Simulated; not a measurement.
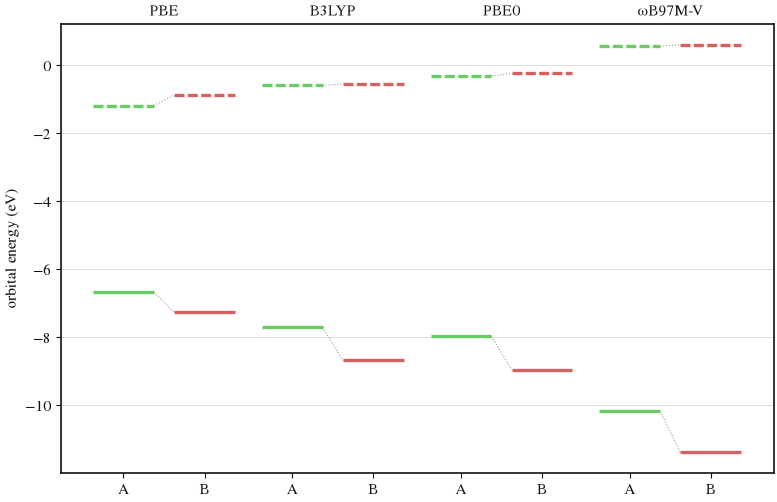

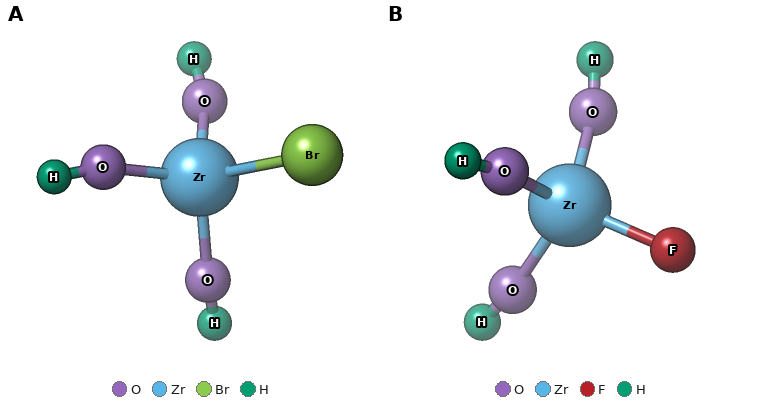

One change: A, ZrH₃O₃Br (SMILES [OH][Zr]([OH])([OH])[Br]), becomes B, ZrH₃O₃F (SMILES [OH][Zr]([OH])([OH])[F]). Br on Zr is replaced by F. HOMO (solid) and LUMO (dashed) computed in def2-TZVPP at PBE0-D4/def2-TZVP geometries, both minima by their frequencies, gas phase. Empty levels above zero depend strongly on the basis.

Question: What does the change do to HOMO and LUMO?

Answer: PBE: the HOMO falls by 0.58 eV, the LUMO rises by 0.31 eV, and the separation goes from 5.49 to 6.38 eV. B3LYP: the HOMO falls by 0.98 eV, the LUMO rises by 0.04 eV, and the separation goes from 7.11 to 8.13 eV. PBE0: the HOMO falls by 0.97 eV, the LUMO rises by 0.08 eV, and the separation goes from 7.66 to 8.72 eV. ωB97M-V: the HOMO falls by 1.21 eV, the LUMO rises by 0.04 eV, and the separation goes from 10.74 to 11.99 eV.

Question: Do the functionals agree on the effect?

Answer: They agree on the direction for both levels; the HOMO shift lies between −1.21 and −0.58 eV and the LUMO shift between 0.04 and 0.31 eV, while the separations themselves differ by up to 5.6 eV between functionals.

Known limits of this run: core potentials past krypton.
